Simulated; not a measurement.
**Run report: Cd$_{4}$Te$_{3}$Se, geometry relaxation (part 1 of 2)**

- system: Cd$_{4}$Te$_{3}$Se (8 atoms in the cell)
- method: DFT PBE, scalar-relativistic, plane waves, PAW, no spin polarisation

The structure was made by a generator, so it may or may not be a known phase. Figures and captions count atoms from 1; the log counts them from 0 in places.

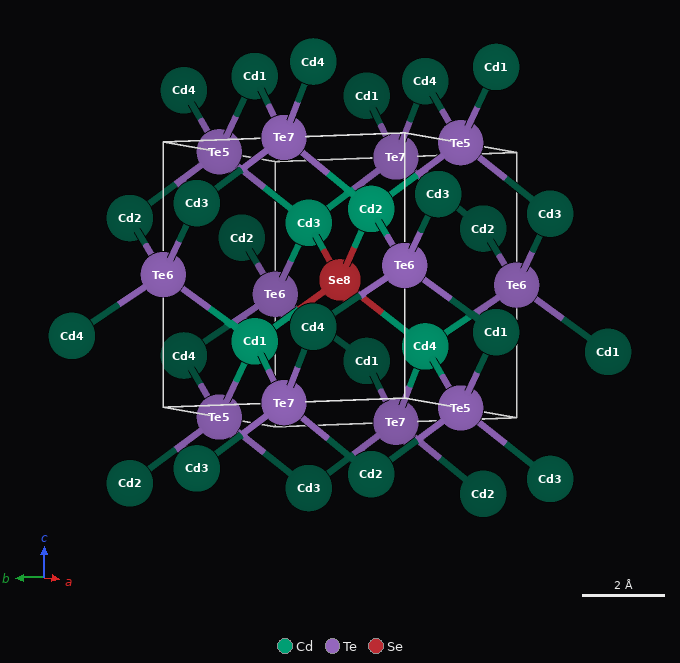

Fig. 1: The structure as given in the input (ball-and-stick view of the cell of the calculation, seen at an oblique angle; neighbours outside the cell are drawn fainter; atoms are numbered from 1 in the order of the input). An atom can appear more than once, as a periodic image. Near neighbours in the periodic cell (some may lie outside the picture): Cd has 1 Se at 2.72 Å and 3 Te at 2.86 Å; Te has 4 Cd at 2.86 Å; Se has 4 Cd at 2.72 Å.

The input:
```yaml
crystal:
  lattice:
    - [6.5151397, 0.0, 0.0]
    - [0.0, 6.5151397, 0.0]
    - [0.0, 0.0, 6.5151397]
  atoms:
    - { symbol: Cd, position: [0.258711, 0.741289, 0.258711] }
    - { symbol: Cd, position: [0.258711, 0.258711, 0.741289] }
    - { symbol: Cd, position: [0.741289, 0.741289, 0.741289] }
    - { symbol: Cd, position: [0.741289, 0.258711, 0.258711] }
    - { symbol: Te, position: [0.5, 0.0, 0.0] }
    - { symbol: Te, position: [0.0, 0.0, 0.5] }
    - { symbol: Te, position: [0.0, 0.5, 0.0] }
    - { symbol: Se, position: [0.5, 0.5, 0.5] }
basis:
  ecutwfc: 420
kpoints:
  mp_grid: { grid: [6, 6, 6] }
hamiltonian:
  xc: pbe
scf:
  occupations: { method: fixed }
output:
  forces: true
  stress: true
  eigenvalues: true
  write_density: true
  write_potential: true
  elf: true
  volumetric_format: npy
relax:
  adjacent_minimum: "off"
  f_tol: 0.001
  max_steps: 60
  cell: { stress_tol: 0.01 }
```

Command:
```bash
dft run input.yaml --threads 4 --pin off --max-ram 8192MiB --backend cpu --events-out ev --progress --plain --runs-dir out
```

Output:
```
Engine: dft, x86_64-unknown-linux-gnu
Pseudopotentials: kind: paw
Pseudopotential: Cd, paw, valence charge 20, recommended cutoff 420 eV (normal), Cd.paw
Pseudopotential: Te, paw, valence charge 16, recommended cutoff 420 eV (normal), Te.paw
Pseudopotential: Se, paw, valence charge 16, recommended cutoff 420 eV (normal), Se.paw
Functional definition: PBE
  parameter kappa = 0.804
  parameter beta = 0.06672455060314922
  exchange = pbe_x(kappa = kappa, mu = beta*pi^2/3)
  correlation = pbe_c(beta = beta)
Crystal: 8 atoms, lattice volume = 276.548 Å³
Basis set: ecut = 420 eV, 5449 PW (Γ), exchange–correlation on 90×90×90 points (8 copies of the dense FFT grid, shifted against one another)
Bands: 87, of which v1, the nominal top of the filled ones, is band 72 counted from 1 (71 counted from 0)
Symmetry: 24 space group operations
Space group: P-43m (ITA 215), of the structure as read, at distance tolerance 6.5e-5 Å
k-points: 20 of 216 (time reversal used)
Non-local potential: Cd, projectors of the file, l = 0: 3, l = 1: 2, l = 2: 2, l = 3: 1
Non-local potential: Te, projectors of the file, l = 0: 2, l = 1: 2, l = 2: 2, l = 3: 2
Non-local potential: Se, projectors of the file, l = 0: 2, l = 1: 2, l = 2: 3, l = 3: 1
PAW form: soft (Blöchl's): semilocal exchange-correlation on the pseudo side does not see the compensation charge
PAW one-centre angular grid: Cd, 590 points (default); XC on 64 Gauss nodes
PAW one-centre angular grid: Te, 590 points (default); XC on 64 Gauss nodes
PAW one-centre angular grid: Se, 590 points (default); XC on 64 Gauss nodes
Initial density: superposition of atomic densities (neutral atoms: chi_scale 0, normalization atom), corrected by the library's trained network
Initial wavefunctions: pseudopotential atomic-orbital guess
Functional: x = pbe(κ = 0.804, μ = 0.2195149727645171), c = pbe(β = 0.06672455060314922)
SCF iter   1: F=—  HF=-59430.737656 eV  |F-HF|=—  |Δ(HF+E_count)|=         —  Δρ=1.47e-3  dr2=1.50e-2  ethr=1.77e-3  ⟨swp⟩=5.0  Hψ=5280  notcnv=0  defer=244
preconditioner: auto → Resta (q_TF=auto, 2.447 Å⁻¹)  ε∞=3.9  [insulator: Δε(μ)=0.458 eV  Ē_g=11.182 eV  n_scr=80 (ndim 8)  ℏωp=18.9 eV  f_vac=0.210  ε∞_Penn≈3.9]
SCF iter   2: F=—  HF=-59430.736131 eV  |F-HF|=—  |Δ(HF+E_count)|=   1.53e-3  Δρ=7.19e-4  dr2=3.30e-3  ethr=1.04e-5  ⟨swp⟩=2.8  Hψ=2808  notcnv=0  defer=256
SCF iter   3: F=—  HF=-59430.736042 eV  |F-HF|=—  |Δ(HF+E_count)|=   8.86e-5  Δρ=2.41e-4  dr2=2.81e-4  ethr=2.29e-6  ⟨swp⟩=2.5  Hψ=2603  notcnv=0  defer=256
SCF iter   4: F=—  HF=-59430.736174 eV  |F-HF|=—  |Δ(HF+E_count)|=   1.32e-4  Δρ=1.07e-4  dr2=6.49e-5  ethr=1.95e-7  ⟨swp⟩=2.0  Hψ=2563  notcnv=0  defer=233
SCF iter   5: F=—  HF=-59430.736179 eV  |F-HF|=—  |Δ(HF+E_count)|=   4.77e-6  Δρ=3.00e-5  dr2=4.73e-6  ethr=4.50e-8  ⟨swp⟩=2.0  Hψ=2262  notcnv=0  defer=206
SCF iter   6: F=—  HF=-59430.736190 eV  |F-HF|=—  |Δ(HF+E_count)|=   1.05e-5  Δρ=9.34e-6  dr2=3.68e-7  ethr=3.28e-9  ⟨swp⟩=2.0  Hψ=2274  notcnv=0  defer=221
SCF iter   7: F=-59430.736191 eV  HF=-59430.736191 eV  |F-HF|=1.87e-8  |Δ(HF+E_count)|=   1.01e-6  Δρ=4.31e-6  dr2=5.03e-8  ethr=6.94e-11  ⟨swp⟩=17.8  Hψ=14424  notcnv=0
SCF 1 converged in 7 iterations: F = -59430.736191 eV  dr2 = 5.03e-8
  greatest PAW one-centre occupation: 1.000 electrons in one spin orbital (limit 2), on the Cd atom at site 3 (counted from 0), in its partial waves of l = 0
relax step   1: F+E_penalty+E_count = -59430.73619081 eV  Δ(F+E_penalty+E_count) = +0.000e0 eV  max|allowed force component| = 3.436e-3 eV/Å  Δτ_max = 0.0000 Å  P = -0.030 GPa  Ω = 276.548 Å³  (7 SCF iters, dr2 threshold 1.00e-7 eV, accepted)
Crystal: 8 atoms, lattice volume = 276.192 Å³
Initial density: handed on by an earlier stage of this run
Initial wavefunctions: those handed on with the density
iter 1 solved again at ethr=1.49e-8 eV; its pass at ethr=3.10e-3 eV (dr2=2.15e-5 eV) is discarded
SCF iter   1: F=—  HF=-59430.736369 eV  |F-HF|=—  |Δ(HF+E_count)|=         —  Δρ=9.20e-5  dr2=1.39e-5  ethr=1.49e-8  ⟨swp⟩=3.0  Hψ=6422  notcnv=0  defer=225
preconditioner: auto → Resta (q_TF=auto, 2.448 Å⁻¹)  ε∞=3.9  [insulator: Δε(μ)=0.482 eV  Ē_g=11.168 eV  n_scr=80 (ndim 8)  ℏωp=19.0 eV  f_vac=0.208  ε∞_Penn≈3.9]
SCF iter   2: F=—  HF=-59430.736351 eV  |F-HF|=—  |Δ(HF+E_count)|=   1.77e-5  Δρ=4.34e-5  dr2=3.14e-6  ethr=9.67e-9  ⟨swp⟩=2.0  Hψ=2004  notcnv=0  defer=186
SCF iter   3: F=—  HF=-59430.736281 eV  |F-HF|=—  |Δ(HF+E_count)|=   6.96e-5  Δρ=9.81e-6  dr2=3.86e-7  ethr=2.18e-9  ⟨swp⟩=2.0  Hψ=2189  notcnv=0  defer=186
SCF iter   4: F=—  HF=-59430.736281 eV  |F-HF|=—  |Δ(HF+E_count)|=   7.33e-8  Δρ=3.40e-6  dr2=4.73e-8  ethr=2.68e-10  ⟨swp⟩=2.0  Hψ=2674  notcnv=0  defer=186
SCF iter   5: F=—  HF=-59430.736281 eV  |F-HF|=—  |Δ(HF+E_count)|=   7.49e-9  Δρ=1.52e-6  dr2=7.01e-9  ethr=3.29e-11  ⟨swp⟩=2.0  Hψ=2674  notcnv=0  defer=186
SCF iter   6: F=-59430.736281 eV  HF=-59430.736281 eV  |F-HF|=7.42e-10  |Δ(HF+E_count)|=   1.15e-8  Δρ=5.36e-7  dr2=1.06e-9  ethr=1.56e-12  ⟨swp⟩=12.6  Hψ=11336  notcnv=0
SCF 2 converged in 6 iterations: F = -59430.736281 eV  dr2 = 1.06e-9
relax step   2: F+E_penalty+E_count = -59430.73628146 eV  Δ(F+E_penalty+E_count) = -9.064e-5 eV  max|allowed force component| = 2.875e-3 eV/Å  Δτ_max = 0.0017 Å  P = +0.019 GPa  Ω = 276.192 Å³  energy of the carried Pulay correction = +7.551e-5 eV  (6 SCF iters, dr2 threshold 2.24e-9 eV, accepted)
Crystal: 8 atoms, lattice volume = 276.331 Å³
iter 1 solved again at ethr=2.71e-9 eV; its pass at ethr=3.10e-3 eV (dr2=3.91e-6 eV) is discarded
SCF iter   1: F=—  HF=-59430.736261 eV  |F-HF|=—  |Δ(HF+E_count)|=         —  Δρ=4.13e-5  dr2=2.73e-6  ethr=2.71e-9  ⟨swp⟩=2.9  Hψ=6391  notcnv=0  defer=186
preconditioner: auto → Resta (q_TF=auto, 2.447 Å⁻¹)  ε∞=3.9  [insulator: Δε(μ)=0.480 eV  Ē_g=11.166 eV  n_scr=80 (ndim 8)  ℏωp=19.0 eV  f_vac=0.208  ε∞_Penn≈3.9]
SCF iter   2: F=—  HF=-59430.736268 eV  |F-HF|=—  |Δ(HF+E_count)|=   7.14e-6  Δρ=1.94e-5  dr2=6.18e-7  ethr=1.90e-9  ⟨swp⟩=2.0  Hψ=2000  notcnv=0  defer=186
SCF iter   3: F=—  HF=-59430.736268 eV  |F-HF|=—  |Δ(HF+E_count)|=   7.61e-8  Δρ=4.24e-6  dr2=7.65e-8  ethr=4.29e-10  ⟨swp⟩=2.0  Hψ=2194  notcnv=0  defer=186
SCF iter   4: F=—  HF=-59430.736268 eV  |F-HF|=—  |Δ(HF+E_count)|=   9.36e-9  Δρ=1.23e-6  dr2=5.12e-9  ethr=5.31e-11  ⟨swp⟩=2.0  Hψ=2274  notcnv=0  defer=186
SCF iter   5: F=—  HF=-59430.736268 eV  |F-HF|=—  |Δ(HF+E_count)|=   1.96e-9  Δρ=5.41e-7  dr2=9.44e-10  ethr=1.00e-12  ⟨swp⟩=11.6  Hψ=11272  notcnv=0
SCF iter   6: F=-59430.736268 eV  HF=-59430.736268 eV  |F-HF|=5.82e-11  |Δ(HF+E_count)|=   1.66e-9  Δρ=1.84e-7  dr2=1.70e-10  ethr=1.00e-12  ⟨swp⟩=7.0  Hψ=8179  notcnv=0
SCF 3 converged in 6 iterations: F = -59430.736268 eV  dr2 = 1.70e-10
relax step   3: F+E_penalty+E_count = -59430.73626813 eV  Δ(F+E_penalty+E_count) = +1.333e-5 eV  max|allowed force component| = 1.630e-5 eV/Å  Δτ_max = 0.0008 Å  P = +0.000 GPa  Ω = 276.331 Å³  energy of the carried Pulay correction = +4.621e-5 eV  (6 SCF iters, dr2 threshold 9.32e-10 eV, accepted)
Initial wavefunctions: pseudopotential atomic-orbital guess (no wavefunctions were taken with the density)
iter 1 solved again at ethr=1.05e-7 eV; its pass at ethr=3.10e-3 eV (dr2=1.50e-4 eV) is discarded
SCF iter   1: F=—  HF=-59430.736218 eV  |F-HF|=—  |Δ(HF+E_count)|=         —  Δρ=3.09e-6  dr2=4.82e-9  ethr=1.05e-7  ⟨swp⟩=4.0  Hψ=9998  notcnv=0  defer=256
eigensolver tolerance schedule: the retry pair's looser diagonalisation over-reported the residual by 31227.08 of it (diagonalisation noise at an unbounded share of the residual, at the tolerance the schedule requests for it); recorded, not acted on — ethr = c·dr2/N_el stays at c = 1.0e-1
preconditioner: auto → Resta (q_TF=auto, 2.447 Å⁻¹)  ε∞=3.9  [insulator: Δε(μ)=0.480 eV  Ē_g=11.174 eV  n_scr=80 (ndim 8)  ℏωp=19.0 eV  f_vac=0.208  ε∞_Penn≈3.9]
SCF iter   2: F=—  HF=-59430.736177 eV  |F-HF|=—  |Δ(HF+E_count)|=   4.12e-5  Δρ=1.32e-6  dr2=1.13e-9  ethr=3.35e-12  ⟨swp⟩=4.0  Hψ=4324  notcnv=0  defer=244
SCF iter   3: F=—  HF=-59430.736177 eV  |F-HF|=—  |Δ(HF+E_count)|=   1.08e-9  Δρ=4.32e-7  dr2=1.21e-10  ethr=1.00e-12  ⟨swp⟩=2.9  Hψ=2763  notcnv=0  defer=244
SCF iter   4: F=—  HF=-59430.736177 eV  |F-HF|=—  |Δ(HF+E_count)|=  1.38e-10  Δρ=6.46e-8  dr2=9.51e-12  ethr=1.00e-12  ⟨swp⟩=1.0  Hψ=1554  notcnv=0  defer=244
SCF iter   5: F=—  HF=-59430.736177 eV  |F-HF|=—  |Δ(HF+E_count)|=  1.46e-11  Δρ=2.75e-8  dr2=3.40e-12  ethr=1.00e-12  ⟨swp⟩=13.6  Hψ=10567  notcnv=0
SCF iter   6: F=-59430.736177 eV  HF=-59430.736177 eV  |F-HF|=2.18e-11  |Δ(HF+E_count)|=  7.28e-12  Δρ=8.37e-9  dr2=5.77e-13  ethr=1.00e-12  ⟨swp⟩=5.0  Hψ=6179  notcnv=0
SCF 4 converged in 6 iterations: F = -59430.736177 eV  dr2 = 5.77e-13
  greatest PAW one-centre occupation: 1.000 electrons in one spin orbital (limit 2), on the Cd atom at site 1 (counted from 0), in its partial waves of l = 0
relax step   4: F+E_penalty+E_count = -59430.73617654 eV  Δ(F+E_penalty+E_count) = +9.159e-5 eV  max|allowed force component| = 1.640e-5 eV/Å  Δτ_max = 0.0000 Å  P = +0.000 GPa  Ω = 276.331 Å³  stress off target by 1.51e-4 GPa  SCF on the basis re-selected at this cell (its energy is not comparable with the rows above)  (6 SCF iters)
```

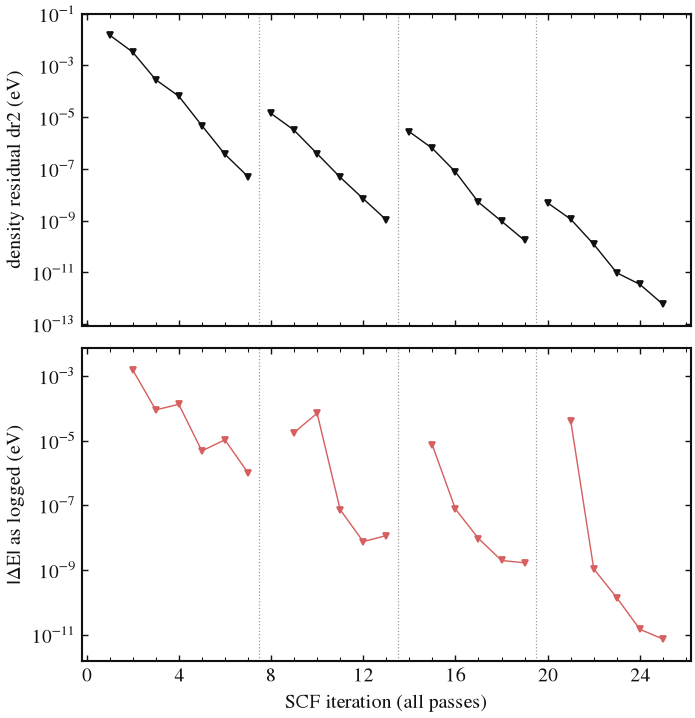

Fig. 2: Convergence of the self-consistent field: density residual dr2 and size of the energy change against the SCF iteration. The dotted lines part the SCF passes of the relaxation: geometry steps, rejected trials and re-solves on a re-selected basis. The passes take 7, 6, 6 and 6 iterations.

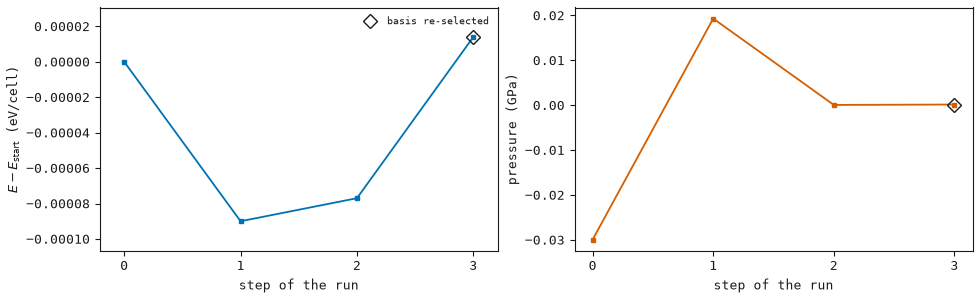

Fig. 3: Progress of the relaxation, step by step (the first geometry is step 0 here and step 1 in the log). The atoms keep their places relative to the cell (all moves are under 0.005 Å). The volume changes by −0.1 %, with a = b = c 6.515 → 6.513 Å (0.0 %). The space group stays P-43m (No. 215). Over 2 geometry steps the energy falls by 0.1 meV per cell of the calculation. Largest force component: 0.0034 eV/Å at the start, under 0.0001 eV/Å at the end. Pressure: −0.03 GPa at the start and 0.00 GPa at the end. A last SCF at the same geometry on a re-selected plane-wave basis shifts the energy by +0.1 meV per cell of the calculation.

```
basis re-selected at this cell: Δ(F+E_penalty+E_count) = +9.159e-5 eV, ΔP = +0.000 GPa vs the last step (what re-selecting the basis moved, of the pressure what is left beyond the Pulay correction that the steps carried, after the strain that the cell walked since its last selection, with what the two solves' SCF thresholds leave and, on support functions, any second-order correction that the steps lacked; it is no measure of the basis error at this ecutwfc). This SCF's stress stands 1.51e-4 GPa from its target on what of the cell is left free (relax.cell.stress_tol is 1.00e-2 GPa) and its largest allowed force component is 1.64e-5 eV/Å (relax.f_tol is 1.00e-3 eV/Å): within both
SCF converged after 6 iterations
Free energy (F): -59430.736177 eV
Harris-Foulkes:  -59430.736177 eV  (|F-HF|=2.18e-11)
Internal energy: -59430.736177 eV  (E = F + TS)
E sigma→0 (E₀):  -59430.736177 eV
Fermi energy:    6.666756 eV
--- Per-component energies (eV) ---
  E_band       = -3358.024501
  E_kinetic    = 2676.282687
  E_local      = -23239.433926  (includes V_loc(G=0)·N_el)
  E_nonlocal   = -1392.199159
  E_hartree    = 11488.012910
  E_xc         = -1181.815016
  E_vxc        = -1294.058769  (∫ρ·V_xc dr)
  E_paw        = -32233.165301  (= ΣΔE_a)
  E_vpaw       = -3084.640126  (= ΣTr[D̂ρ^β])
  E_aug_tail   = -0.001057  (compensation charges beyond the density's cutoff)
  E_ewald      = -15548.417315
  E_smearing   = -0.000000  (= −TS)
  E_closure    = 0.000000  (closes the sum)
  Σ components = -59430.736177   (vs F -59430.736177, Δ=0.00e0)
--- Forces (eV/Å), atoms counted from 1 ---
  atom   1  Cd    -0.00001640     0.00001640    -0.00001640
  atom   2  Cd    -0.00001640    -0.00001640     0.00001640
  atom   3  Cd     0.00001640     0.00001640     0.00001640
  atom   4  Cd     0.00001640    -0.00001640    -0.00001640
  atom   5  Te     0.00000000    -0.00000000    -0.00000000
  atom   6  Te     0.00000000    -0.00000000    -0.00000000
  atom   7  Te     0.00000000     0.00000000    -0.00000000
  atom   8  Se    -0.00000000    -0.00000000    -0.00000000
  max |Σ_I F_I| component: 7.23e-17 eV/Å
--- Stress (GPa, compression-positive) ---
        0.000151       0.000000       0.000000
       -0.000000       0.000151       0.000000
        0.000000      -0.000000       0.000151
  P = ⅓ Tr σ = 0.0002 GPa (0.002 kbar)
--- Band table (eV; the first three rows and the last of 20) ---
```

Cost: a run of the PBE cell relaxation behind this (8 atoms in its input) needed 24 s of wall time on 4 threads of Intel Xeon 6975P-C (Granite Rapids), with a peak memory of 1.1 GiB. The host was shared, and the program was a development build.
